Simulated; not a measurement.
# The honeycomb BAs monolayer under a gate

Wanted: Fermi level and gate voltage of the honeycomb BAs monolayer as it is charged.

Calculated with an electronic-structure code; plane-wave DFT, PBE-D3(BJ), built-in PAW.

### Step 1. The structure

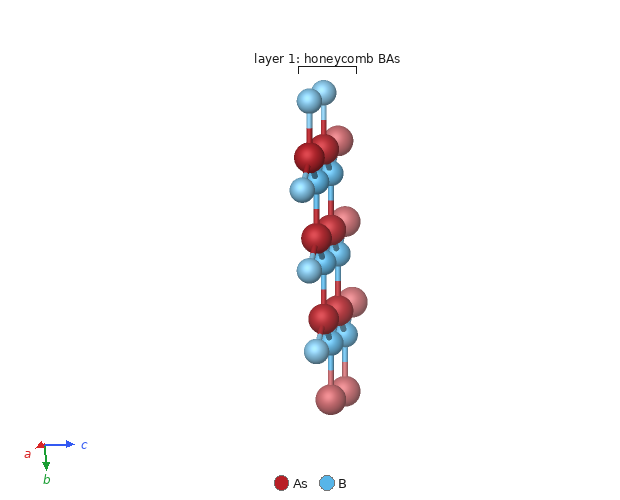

Start, viewed from the side, with the c axis across the page; arsenic red, boron blue. 2×3×1 cells are drawn. Some periodic images of atoms are drawn too.

The cell holds 2 atoms: 1 As and 1 B. Its edges and angles: a = 3.390 Å, b = 3.390 Å, c = 31.000 Å, α = 90.0°, β = 90.0°, γ = 120.0°. Vacuum lies along c.

### Step 2. Relaxing the slab

The starting cell is a guess, so the in-plane lattice and the atoms are relaxed first, with the slab cut off from its images along the normal.

Input file input.yaml:

```yaml
crystal:
  lattice:
    - [3.39, 0.0, 0.0]
    - [-1.695, 2.9358261188, 0.0]
    - [0.0, 0.0, 31.0]
  atoms:
    - { symbol: As, position: [0.6666666667, 0.3333333333, 0.5] }
    - { symbol: B, position: [0.3333333333, 0.6666666667, 0.5] }
  periodic: [true, true, false]
kpoints:
  mp_grid: { grid: [12, 12, 1] }
hamiltonian:
  xc: pbe
  dispersion: d3bj
scf:
  occupations: { method: fermi_dirac, width: 0.05 }
  convergence: { dr2_threshold: 1.0e-09 }
relax:
  f_tol: 0.004
  max_steps: 90
  cell: {}
output:
  write_potential: true
  write_density: true
  volumetric_format: npy
```

Run with:

```
> dft run input.yaml --threads 4 --pin off --max-ram 16384MiB --backend cpu --events-out ev --progress --plain --runs-dir out
```

Numbers of over 12 decimals in the logs are rounded to 6 here.

The log of the run:

```text
Warning: relax.cell: scf.convergence.dr2_threshold = 1e-9 eV is looser than the 2e-10 eV advised for a relaxation that steers and ends on the stress (1e-10 eV for each atom of the cell: 2). What an SCF threshold leaves in a stress goes as its square root, and in the free energy as the threshold itself, and one threshold admits the most on a small cell: [figures from the program's tests cut] Set scf.convergence.dr2_threshold to 2e-10 eV or tighter. The threshold is an SCF's pass mark: one that does not reach it within its budget of iterations ends unconverged, or closes short of it on a stop that the run arms, and scf.convergence.dr2_threshold's page says what that costs each kind of run
Engine: dft, aarch64-unknown-linux-gnu
Pseudopotentials: kind: paw
Pseudopotential: As, paw, valence charge 15, recommended cutoff 420 eV (normal), As.paw
Pseudopotential: B, paw, valence charge 3, recommended cutoff 420 eV (normal), B.paw
Functional definition: PBE
  parameter kappa = 0.804
  parameter beta = 0.066725
  exchange = pbe_x(kappa = kappa, mu = beta*pi^2/3)
  correlation = pbe_c(beta = beta)
Crystal: 2 atoms, lattice volume = 308.526 Å³
Basis set: ecut = 420 eV, 6043 PW (Γ), exchange–correlation on 48×48×432 points (8 copies of the dense FFT grid, shifted against one another)
Bands: 13, of which v1, the nominal top of the filled ones, is band 9 counted from 1 (8 counted from 0)
Symmetry: 12 space group operations
Space group: P-6m2 (ITA 187), of the structure as read, at distance tolerance 6.8e-5 Å
k-points: 19 of 144 (time reversal used)
Non-local potential: As, projectors of the file, l = 0: 2, l = 1: 2, l = 2: 3, l = 3: 1
Non-local potential: B, projectors of the file, l = 0: 2, l = 1: 2, l = 2: 1
PAW form: soft (Blöchl's): semilocal exchange-correlation on the pseudo side does not see the compensation charge
PAW one-centre angular grid: As, 590 points (default); XC on 64 Gauss nodes
PAW one-centre angular grid: B, 110 points (default); XC on 64 Gauss nodes
Initial density: superposition of atomic densities (neutral atoms: chi_scale 0, normalization atom), corrected by the library's trained network
Initial wavefunctions: pseudopotential atomic-orbital guess
Functional: x = pbe(κ = 0.804, μ = 0.219515), c = pbe(β = 0.066725)
SCF iter   1: F=—  HF=-5011.600487 eV  |F-HF|=—  |Δ(HF+E_count)|=         —  Δρ=9.67e-4  dr2=2.86e-3  ethr=1.77e-3  ⟨swp⟩=9.2  Hψ=1932  notcnv=0
preconditioner: auto → none  [insulator: Δε(μ)=0.729 eV  Ē_g=10.904 eV  σ=0.050 eV  W_gap=1.00  n_scr=16 (ndim 8)  ℏωp=6.0 eV  f_vac=0.848  D(μ)=0.00/eV (n_scr^D=0)  ε∞_Penn≈1.3]
SCF iter   2: F=—  HF=-5011.602195 eV  |F-HF|=—  |Δ(HF+E_count)|=   1.71e-3  Δρ=3.57e-4  dr2=3.58e-4  ethr=1.59e-5  ⟨swp⟩=3.5  Hψ=721  notcnv=0
SCF iter   3: F=—  HF=-5011.602756 eV  |F-HF|=—  |Δ(HF+E_count)|=   5.61e-4  Δρ=1.84e-4  dr2=8.48e-5  ethr=1.99e-6  ⟨swp⟩=3.1  Hψ=472  notcnv=0
SCF iter   4: F=—  HF=-5011.602954 eV  |F-HF|=—  |Δ(HF+E_count)|=   1.97e-4  Δρ=1.95e-5  dr2=1.13e-6  ethr=4.71e-7  ⟨swp⟩=3.3  Hψ=526  notcnv=0
SCF iter   5: F=—  HF=-5011.602957 eV  |F-HF|=—  |Δ(HF+E_count)|=   2.92e-6  Δρ=7.59e-6  dr2=8.44e-8  ethr=6.28e-9  ⟨swp⟩=2.9  Hψ=474  notcnv=0
SCF iter   6: F=—  HF=-5011.602957 eV  |F-HF|=—  |Δ(HF+E_count)|=   1.62e-7  Δρ=1.45e-6  dr2=3.44e-9  ethr=4.69e-10  ⟨swp⟩=3.0  Hψ=513  notcnv=0
SCF iter   7: F=-5011.602957 eV  HF=-5011.602957 eV  |F-HF|=7.29e-9  |Δ(HF+E_count)|=   2.79e-8  Δρ=5.01e-7  dr2=5.63e-10  ethr=5.56e-12  ⟨swp⟩=10.9  Hψ=1577  notcnv=0
SCF 1 converged in 7 iterations: F = -5011.602957 eV  dr2 = 5.63e-10
  greatest PAW one-centre occupation: 0.999 electrons in one spin orbital (limit 2), on the As atom at site 0 (counted from 0), in its partial waves of l = 2
relax step   1: F+E_penalty+E_count = -5011.60295690 eV  Δ(F+E_penalty+E_count) = +0.000e0 eV  max|allowed force component| = 4.833e-16 eV/Å  Δτ_max = 0.0000 Å  P = -0.704 N/m  Ω = 308.526 Å³  fix = [c, alpha, beta]  reactions: c -0.000 N/m  (7 SCF iters, accepted)
Crystal: 2 atoms, lattice volume = 307.065 Å³
Initial density: handed on by an earlier stage of this run
Initial wavefunctions: those handed on with the density
iter 1 solved again at ethr=2.97e-6 eV; its pass at ethr=3.10e-3 eV (dr2=5.35e-4 eV) is discarded
SCF iter   1: F=—  HF=-5011.604733 eV  |F-HF|=—  |Δ(HF+E_count)|=         —  Δρ=3.20e-4  dr2=5.40e-4  ethr=2.97e-6  ⟨swp⟩=2.5  Hψ=1658  notcnv=0
preconditioner: auto → none  [insulator: Δε(μ)=0.741 eV  Ē_g=10.985 eV  σ=0.050 eV  W_gap=1.00  n_scr=16 (ndim 8)  ℏωp=6.0 eV  f_vac=0.846  D(μ)=0.00/eV (n_scr^D=0)  ε∞_Penn≈1.3]
SCF iter   2: F=—  HF=-5011.604571 eV  |F-HF|=—  |Δ(HF+E_count)|=   1.62e-4  Δρ=1.21e-4  dr2=5.96e-5  ethr=2.97e-6  ⟨swp⟩=2.4  Hψ=345  notcnv=0
SCF iter   3: F=—  HF=-5011.604560 eV  |F-HF|=—  |Δ(HF+E_count)|=   1.08e-5  Δρ=3.58e-5  dr2=3.86e-6  ethr=3.31e-7  ⟨swp⟩=3.2  Hψ=388  notcnv=0
SCF iter   4: F=—  HF=-5011.604558 eV  |F-HF|=—  |Δ(HF+E_count)|=   1.81e-6  Δρ=1.09e-5  dr2=2.59e-7  ethr=2.15e-8  ⟨swp⟩=3.2  Hψ=453  notcnv=0
SCF iter   5: F=—  HF=-5011.604562 eV  |F-HF|=—  |Δ(HF+E_count)|=   3.51e-6  Δρ=2.31e-6  dr2=9.41e-9  ethr=1.44e-9  ⟨swp⟩=2.7  Hψ=412  notcnv=0
SCF iter   6: F=-5011.604562 eV  HF=-5011.604562 eV  |F-HF|=5.82e-11  |Δ(HF+E_count)|=   8.55e-9  Δρ=1.81e-7  dr2=7.68e-11  ethr=5.56e-12  ⟨swp⟩=10.9  Hψ=1598  notcnv=0
SCF 2 converged in 6 iterations: F = -5011.604562 eV  dr2 = 7.68e-11
relax step   2: F+E_penalty+E_count = -5011.60456167 eV  Δ(F+E_penalty+E_count) = -1.605e-3 eV  max|allowed force component| = 1.852e-16 eV/Å  Δτ_max = 0.0000 Å  P = -0.329 N/m  Ω = 307.065 Å³  energy of the carried Pulay correction = +8.231e-5 eV  fix = [c, alpha, beta]  reactions: c -0.000 N/m  (6 SCF iters, accepted)
Crystal: 2 atoms, lattice volume = 305.794 Å³
Basis set: ecut = 420 eV, 5995 PW (Γ), exchange–correlation on 48×48×432 points (8 copies of the dense FFT grid, shifted against one another)
iter 1 solved again at ethr=2.28e-6 eV; its pass at ethr=3.10e-3 eV (dr2=4.11e-4 eV) is discarded
SCF iter   1: F=—  HF=-5011.605178 eV  |F-HF|=—  |Δ(HF+E_count)|=         —  Δρ=2.82e-4  dr2=4.16e-4  ethr=2.28e-6  ⟨swp⟩=2.5  Hψ=1618  notcnv=0
preconditioner: auto → none  [insulator: Δε(μ)=0.739 eV  Ē_g=11.010 eV  σ=0.050 eV  W_gap=1.00  n_scr=16 (ndim 8)  ℏωp=6.0 eV  f_vac=0.846  D(μ)=0.00/eV (n_scr^D=0)  ε∞_Penn≈1.3]
SCF iter   2: F=—  HF=-5011.605054 eV  |F-HF|=—  |Δ(HF+E_count)|=   1.24e-4  Δρ=1.05e-4  dr2=4.45e-5  ethr=2.28e-6  ⟨swp⟩=2.4  Hψ=346  notcnv=0
SCF iter   3: F=—  HF=-5011.605047 eV  |F-HF|=—  |Δ(HF+E_count)|=   6.94e-6  Δρ=3.12e-5  dr2=2.90e-6  ethr=2.47e-7  ⟨swp⟩=3.1  Hψ=376  notcnv=0
SCF iter   4: F=—  HF=-5011.605047 eV  |F-HF|=—  |Δ(HF+E_count)|=   1.01e-7  Δρ=9.65e-6  dr2=2.03e-7  ethr=1.61e-8  ⟨swp⟩=3.1  Hψ=463  notcnv=0
SCF iter   5: F=—  HF=-5011.605048 eV  |F-HF|=—  |Δ(HF+E_count)|=   7.75e-7  Δρ=1.95e-6  dr2=6.72e-9  ethr=1.13e-9  ⟨swp⟩=2.5  Hψ=370  notcnv=0
SCF iter   6: F=-5011.605048 eV  HF=-5011.605048 eV  |F-HF|=3.64e-12  |Δ(HF+E_count)|=   6.00e-9  Δρ=1.33e-7  dr2=7.66e-11  ethr=5.56e-12  ⟨swp⟩=10.7  Hψ=1612  notcnv=0
SCF 3 converged in 6 iterations: F = -5011.605048 eV  dr2 = 7.66e-11
relax step   3: F+E_penalty+E_count = -5011.60504755 eV  Δ(F+E_penalty+E_count) = -4.859e-4 eV  max|allowed force component| = 5.250e-17 eV/Å  Δτ_max = 0.0000 Å  P = +0.007 N/m  Ω = 305.794 Å³  energy of the carried Pulay correction = +1.542e-4 eV  fix = [c, alpha, beta]  reactions: c +0.000 N/m  (6 SCF iters, accepted)
Initial wavefunctions: pseudopotential atomic-orbital guess (no wavefunctions were taken with the density)
iter 1 solved again at ethr=1.92e-7 eV; its pass at ethr=3.10e-3 eV (dr2=3.46e-5 eV) is discarded
SCF iter   1: F=—  HF=-5011.604884 eV  |F-HF|=—  |Δ(HF+E_count)|=         —  Δρ=5.04e-6  dr2=1.00e-8  ethr=1.92e-7  ⟨swp⟩=5.8  Hψ=2948  notcnv=0
eigensolver tolerance schedule: the retry pair's looser diagonalisation over-reported the residual by 3464.07 of it (diagonalisation noise at 0.27 of the residual, at the tolerance the schedule requests for it); recorded, not acted on — ethr = c·dr2/N_el stays at c = 1.0e-1
preconditioner: auto → none  [insulator: Δε(μ)=0.753 eV  Ē_g=10.999 eV  σ=0.050 eV  W_gap=1.00  n_scr=16 (ndim 8)  ℏωp=6.0 eV  f_vac=0.846  D(μ)=0.00/eV (n_scr^D=0)  ε∞_Penn≈1.3]
SCF iter   2: F=—  HF=-5011.604893 eV  |F-HF|=—  |Δ(HF+E_count)|=   8.32e-6  Δρ=2.68e-6  dr2=4.19e-9  ethr=5.55e-11  ⟨swp⟩=4.2  Hψ=653  notcnv=0
SCF iter   3: F=—  HF=-5011.604893 eV  |F-HF|=—  |Δ(HF+E_count)|=   1.61e-8  Δρ=9.80e-7  dr2=1.40e-9  ethr=2.33e-11  ⟨swp⟩=2.4  Hψ=341  notcnv=0
SCF iter   4: F=-5011.604893 eV  HF=-5011.604893 eV  |F-HF|=1.06e-10  |Δ(HF+E_count)|=   1.48e-9  Δρ=2.09e-7  dr2=2.27e-11  ethr=5.56e-12  ⟨swp⟩=14.8  Hψ=1875  notcnv=0
SCF 4 converged in 4 iterations: F = -5011.604893 eV  dr2 = 2.27e-11
relax step   4: F+E_penalty+E_count = -5011.60489278 eV  Δ(F+E_penalty+E_count) = +1.548e-4 eV  max|allowed force component| = 7.430e-17 eV/Å  Δτ_max = 0.0000 Å  P = +0.005 N/m  Ω = 305.794 Å³  fix = [c, alpha, beta]  reactions: c +0.000 N/m  stress off target by 4.52e-3 N/m on what of the cell is left free  SCF on the basis re-selected at this cell (its energy is not comparable with the rows above)  (4 SCF iters)
basis re-selected at this cell: Δ(F+E_penalty+E_count) = +1.548e-4 eV, ΔP = -0.002 N/m vs the last step (what re-selecting the basis moved, of the pressure what is left beyond the Pulay correction that the steps carried, after the strain that the cell walked since its last selection, with what the two solves' SCF thresholds leave and, on support functions, any second-order correction that the steps lacked; it is no m [...]
WARN: The output density's exchange-correlation potential varies sharply where the density is thin. Do not read a vacuum level from v_tot or v_xc, or from such a field of the output density. On a cell that repeats whose density bears no net charge and no dipole along the vacuum's axis use v_es (v_loc + v_h of the components); under efield.dipole_correction with no amplitude use v_es + v_field, which holds any externa [...]
SCF converged after 4 iterations
Free energy (F): -5011.604893 eV
Harris-Foulkes:  -5011.604893 eV  (|F-HF|=1.06e-10)
Internal energy: -5011.604880 eV  (E = F + TS)
E sigma→0 (E₀):  -5011.604886 eV
Entropy (-TS):   -0.000013 eV (-0.006 meV/atom)
Fermi energy:    -4.519358 eV
--- Per-component energies (eV) ---
  E_band       = -491.704125
  E_kinetic    = 149.573423
  E_local      = -23093.331634  (includes V_loc(G=0)·N_el)
  E_nonlocal   = -657.559304
  E_hartree    = 11498.895351
  E_xc         = -109.806136
  E_vxc        = -115.368649  (∫ρ·V_xc dr)
  E_paw        = -1915.161023  (= ΣΔE_a)
  E_vpaw       = 227.191202  (= ΣTr[D̂ρ^β])
  E_aug_tail   = 0.000004  (compensation charges beyond the density's cutoff)
  E_ewald      = 9116.046738
  E_disp       = -0.262299  (pairwise vdW)
  E_smearing   = -0.000013  (= −TS)
  E_closure    = 0.000000  (closes the sum)
  Σ components = -5011.604893   (vs F -5011.604893, Δ=0.00e0)
--- Forces (eV/Å), atoms counted from 1 ---
  atom   1  As     0.00000000    -0.00000000     0.00000000
  atom   2  B     -0.00000000     0.00000000    -0.00000000
  max |Σ_I F_I| component: 1.47e-16 eV/Å
--- 2D stress c σ (N/m, compression-positive) ---
        0.004521       0.000000       0.000000
        0.000000       0.004521       0.000000
        0.000000       0.000000       0.000000
  P = ½ c Tr σ = 0.0045 N/m
--- Band table (eV; the first three rows and the last of 19) ---
  k-point 0: bands = [... 5 lower, -18.7592, -8.8467, -6.4230, -6.4230, -1.2848, -1.0191, -0.2745, -0.0478]
  k-point 1: bands = [... 5 lower, -18.6626, -8.7373, -7.0573, -6.6346, -1.1612, -0.8849, -0.1561, 0.2309]
  k-point 2: bands = [... 5 lower, -18.3762, -8.4384, -8.4120, -7.1249, -1.2040, -0.7776, 0.1906, 0.7192]
  k-point 18: bands = [... 5 lower, -15.8452, -12.8033, -10.9128, -4.8958, -4.1429, 1.5222, 1.7580, 3.6083]
  the weakly bound empty levels are not read free of the cell's end (no_gap_told)
--- Relaxed structure (3 steps of the walk, 3 accepted, 1 SCFs on fresh bases) ---
  F+E_penalty+E_count = -5011.60489278 eV   max|allowed force component| = 7.430e-17 eV/Å   (the final SCF, on the basis selected at the relaxed cell)
  cell:  # Å, volume = 305.7937 Å³
    - [3.374956, 0.0, 0.0]
    - [-1.687478, 2.922798, 0.0]
    - [0.0, 0.0, 31.0]
  atoms:
    - { symbol: As, position: [0.666667, 0.333333, 0.500000] }
    - { symbol: B, position: [0.333333, 0.666667, 0.500000] }
```

It took 7.1 s on 4 threads of Arm Neoverse V1, shared host; peak memory 0.55 GiB.

The steps of the relaxation:

| step | energy less that of the first step (eV) | largest force component (eV/Å) | volume (Å³) |
| --- | --- | --- | --- |
| 1 | 0.0000 | 0.0000 | 308.53 |
| 2 | -0.0016 | 0.0000 | 307.06 |
| 3 | -0.0021 | 0.0000 | 305.79 |
| 4* | -0.0019 | 0.0000 | 305.79 |

Relaxation steps marked * repeat the geometry before them on a plane-wave basis chosen anew for their cell, so energy and pressure can jump there.

The run keeps the 12 symmetry operations that it works with, so distortions that break them were not tested.

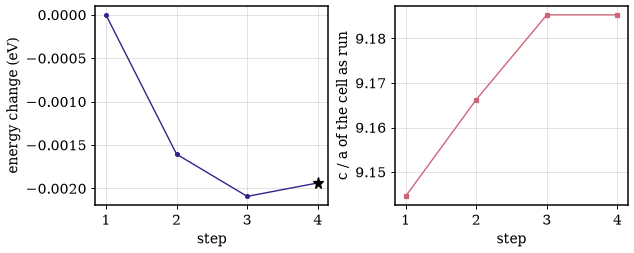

Energy and cell shape along the relaxation. Stars mark steps on a basis chosen anew.

| cell as run | before | after | change |
| --- | --- | --- | --- |
| a (Å) | 3.390 | 3.375 | -0.4 % |
| b (Å) | 3.390 | 3.375 | -0.4 % |

Final coordinates:

```xyz
2
Lattice="3.3750 0.0000 0.0000 -1.6875 2.9228 0.0000 0.0000 0.0000 31.0000" Properties=species:S:1:pos:R:3
As    1.6875    0.9743   15.5000
B     0.0000    1.9485   15.5000
```

The lattice constant a goes from 3.390 to 3.375 Å.

[end of part 1 of 4]

[Logs are printed without paths, hosts, clocks, repeated set-up lines and the standing remarks that a program may print on its own settings, such as how far it seeks lower states.]

[Hosts, paths, dates, database ids (printed as entryN), source tags and the programs' standing remarks are cut or masked in the printed files.]

[Maps of the electrostatic potential energy from the program leave out the sawtooth potential of an applied field or a dipole correction, so their vacuum need not be flat; planar profiles and work functions include it.]
